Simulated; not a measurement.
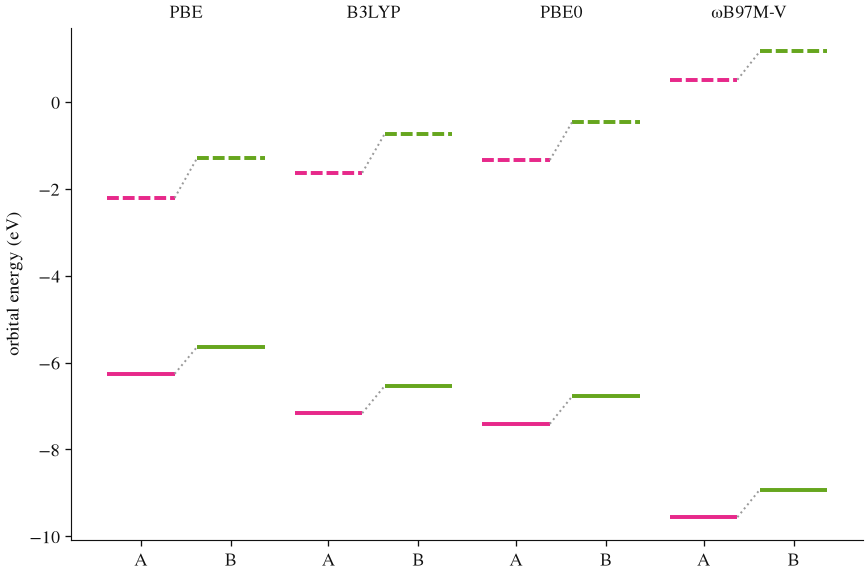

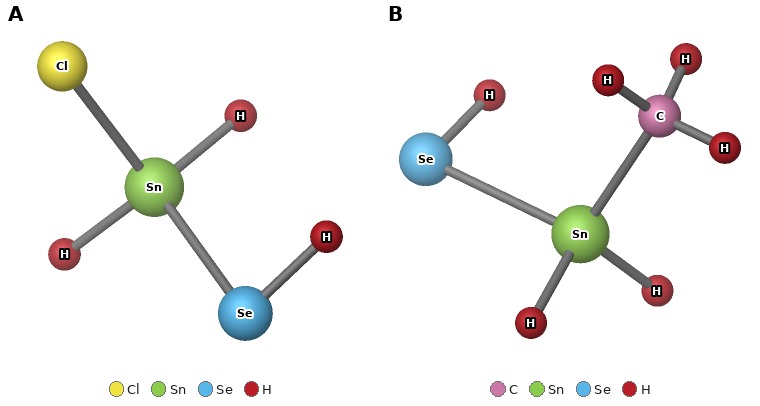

One change: A, SnH₃SeCl (SMILES [Cl][SnH2][SeH]), becomes B, CH₆SeSn (SMILES [CH3][SnH2][SeH]). Cl on Sn is replaced by CH₃. HOMO (solid) and LUMO (dashed) computed in def2-TZVPP at PBE0-D4/def2-TZVP geometries, both minima by their frequencies, gas phase. Empty levels above zero depend strongly on the basis.

**What does the change do to HOMO and LUMO?**

PBE: the HOMO rises by 0.62 eV, the LUMO rises by 0.92 eV, and the separation goes from 4.05 to 4.35 eV. B3LYP: the HOMO rises by 0.63 eV, the LUMO rises by 0.90 eV, and the separation goes from 5.53 to 5.80 eV. PBE0: the HOMO rises by 0.64 eV, the LUMO rises by 0.88 eV, and the separation goes from 6.07 to 6.32 eV. ωB97M-V: the HOMO rises by 0.64 eV, the LUMO rises by 0.66 eV, and the separation goes from 10.07 to 10.09 eV.

**Do the functionals agree on the effect?**

They agree on the direction for both levels; the HOMO shift lies between 0.62 and 0.64 eV and the LUMO shift between 0.66 and 0.92 eV, while the separations themselves differ by up to 6.0 eV between functionals.

Caveats: core potentials past krypton; spin-orbit coupling is left out, and with Sn it can shift these values.
